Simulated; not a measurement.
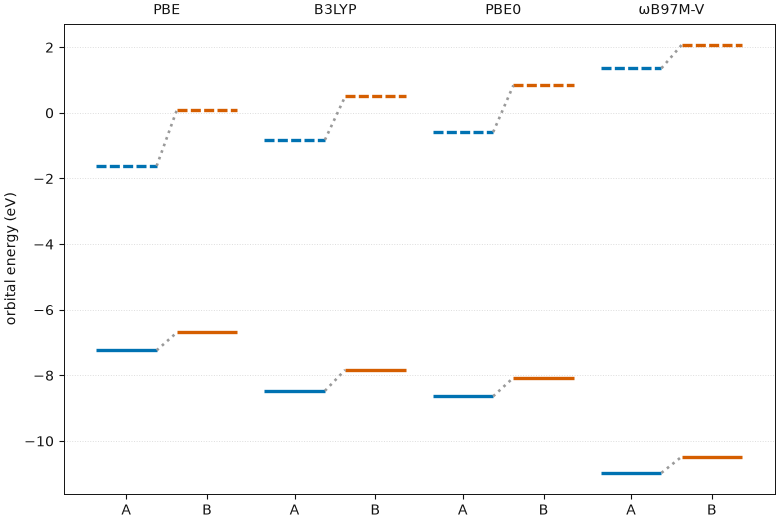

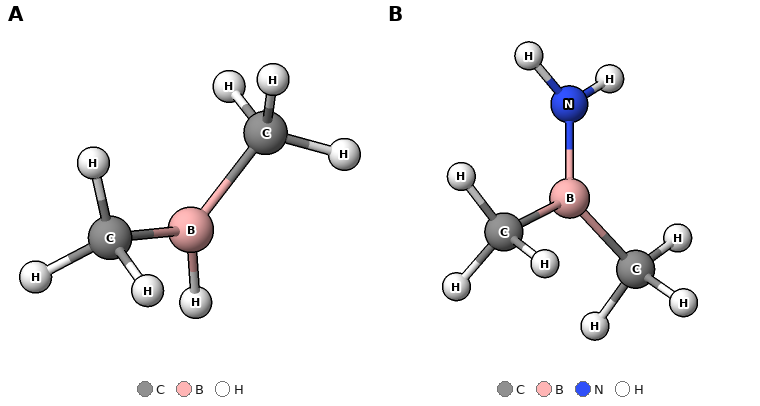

One change: A, C₂H₇B (SMILES CBC), becomes B, C₂H₈BN (SMILES CB(C)N). H on B is replaced by NH₂. HOMO (solid) and LUMO (dashed) computed in def2-TZVPP at PBE0-D4/def2-TZVP geometries, both minima by their frequencies, gas phase. Empty levels above zero depend strongly on the basis.

Q: What does the change do to HOMO and LUMO?

A: PBE: the HOMO rises by 0.54 eV, the LUMO rises by 1.70 eV, and the separation goes from 5.62 to 6.78 eV. B3LYP: the HOMO rises by 0.64 eV, the LUMO rises by 1.32 eV, and the separation goes from 7.65 to 8.33 eV. PBE0: the HOMO rises by 0.57 eV, the LUMO rises by 1.42 eV, and the separation goes from 8.05 to 8.91 eV. ωB97M-V: the HOMO rises by 0.49 eV, the LUMO rises by 0.71 eV, and the separation goes from 12.33 to 12.55 eV.

Q: Do the functionals agree on the effect?

A: They agree on the direction for both levels; the HOMO shift lies between 0.49 and 0.64 eV and the LUMO shift between 0.71 and 1.70 eV, while the separations themselves differ by up to 6.7 eV between functionals.
